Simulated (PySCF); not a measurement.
# C₄H₅F₃O: what the fields show

```xyz
13

F     2.4709   -0.0136    1.0685
C     1.6069   -0.2240    0.0730
F     2.0185   -1.3331   -0.5696
F     1.7406    0.7882   -0.7898
C     0.1677   -0.3926    0.5616
C    -0.8729   -0.4241   -0.5628
C    -1.3444    0.9061    0.0367
O    -0.3659    0.8124    1.0840
H     0.1578   -1.2142    1.2874
H    -1.5832   -1.2421   -0.4951
H    -0.4640   -0.3662   -1.5679
H    -1.1787    1.7876   -0.5859
H    -2.3576    0.9160    0.4421
```

Geometry: GFN2-xTB.

Theory: PySCF, PBE0/pcSseg-1, SCF density, gas phase, non-relativistic.

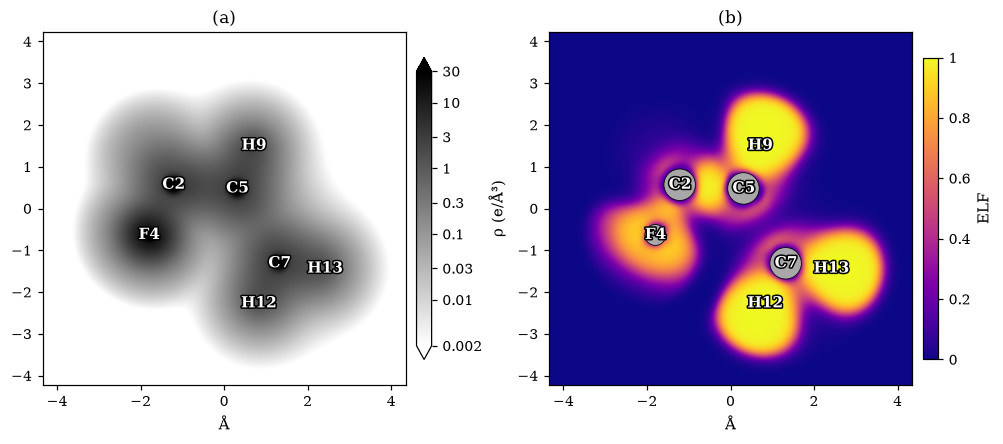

Figure 1. (a) electron density; (b) ELF on the plane of atoms F4, C2 and C5. Grey discs cover the atomic cores in the ELF map.

> Read the bonding off the picture.

Atoms in the plane: C, F and H. C–F (1.34 Å): ρ is about 2.4 e/Å³ halfway; the ELF peaks at about 0.85 between the atoms; a polar covalent bond. C–C (1.53 Å): ρ at the midpoint is about 1.8 e/Å³; the ELF peaks at about 1 between the atoms (a shared electron pair). C–H (1.10 Å): ρ is about 2 e/Å³ halfway; the ELF climbs to about 1 towards the hydrogen, as it does in any bond to H; a covalent bond by its length. The ELF also peaks beside F4, away from the bonds: lone-pair regions.

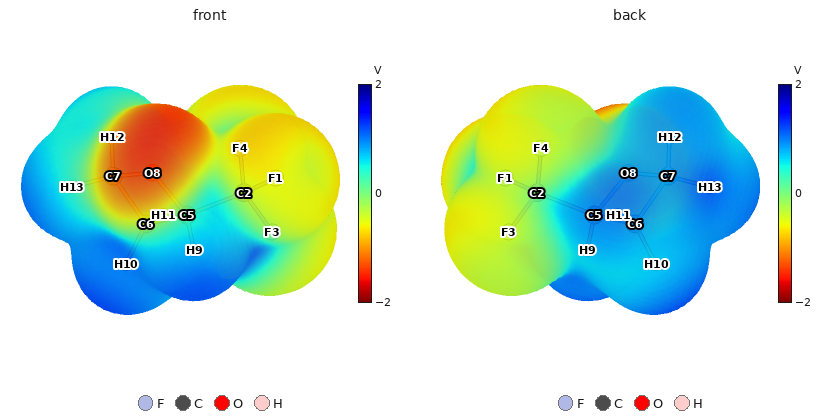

Figure 2. The electrostatic potential painted on the density surface at 0.002 e/bohr³, seen from the front and from behind; the colour scale runs from red (negative) to blue (positive).

> Where is the surface potential most negative and most positive?

The most negative region (about −1.5 V) lies over O8, the most positive (about +1.2 V) over C7, H9 and H10. O8 is a likely acceptor of a hydrogen bond.

The PBE0/pcSseg-1 NMR shielding run behind this (13 atoms in its input) took 39 s on one thread of Arm Neoverse N1, with a peak memory of 0.69 GiB. The host was shared, so the time is rough.
